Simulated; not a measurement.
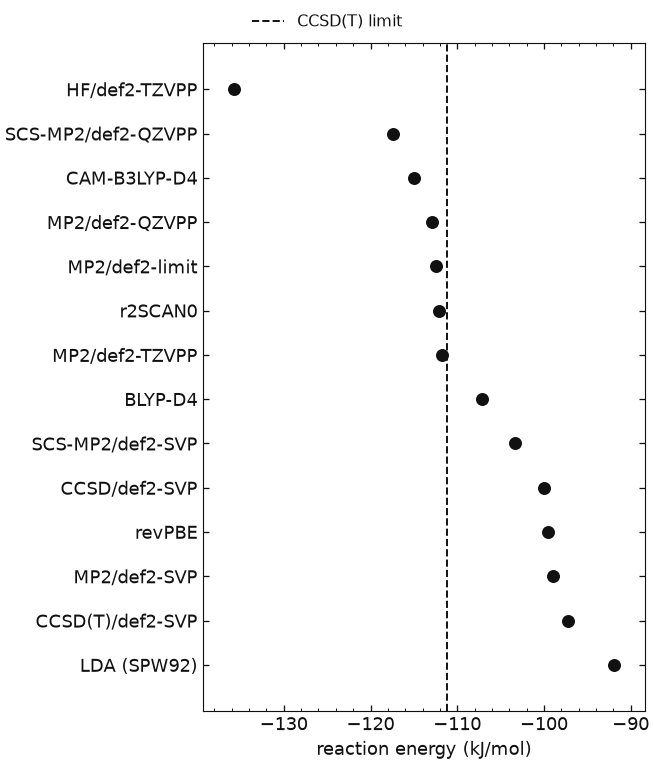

Electronic reaction energy of CH₇NOSi (NC[SiH2]O) + BH₂OF (OBF) → BSiH₄O₂F (O[SiH2]OBF) + CH₅N (CN) (SMILES in brackets) at several levels (functionals in def2-TZVPP unless a basis is named), isolated molecules at PBE0-D4 triple-zeta geometries, minima by their frequencies, no zero-point or thermal terms. The line is frozen-core CCSD(T) at the basis limit (MP2 extrapolated from triple and quadruple zeta, plus CCSD(T) less MP2 in a smaller set). No dispersion term is added to r2SCAN0 and revPBE. The distance of SCS-MP2/def2-QZVPP, MP2/def2-QZVPP, MP2/def2-TZVPP, SCS-MP2/def2-SVP, CCSD/def2-SVP, MP2/def2-SVP and CCSD(T)/def2-SVP to the limit includes basis error.

> What range do the values span, the line included?

From −135.8 kJ/mol (HF/def2-TZVPP) to −91.9 kJ/mol (LDA (SPW92)).

> What do zero-point energy and temperature add?

Zero-point change −0.7 kJ/mol; at 298.15 K and 1 bar the CCSD(T) limit plus thermal terms gives an enthalpy of reaction of −109.7 and a free energy of −114.3 kJ/mol (harmonic PBE0-D4 modes, ideal gas).

Caveats: one conformer of each flexible molecule.
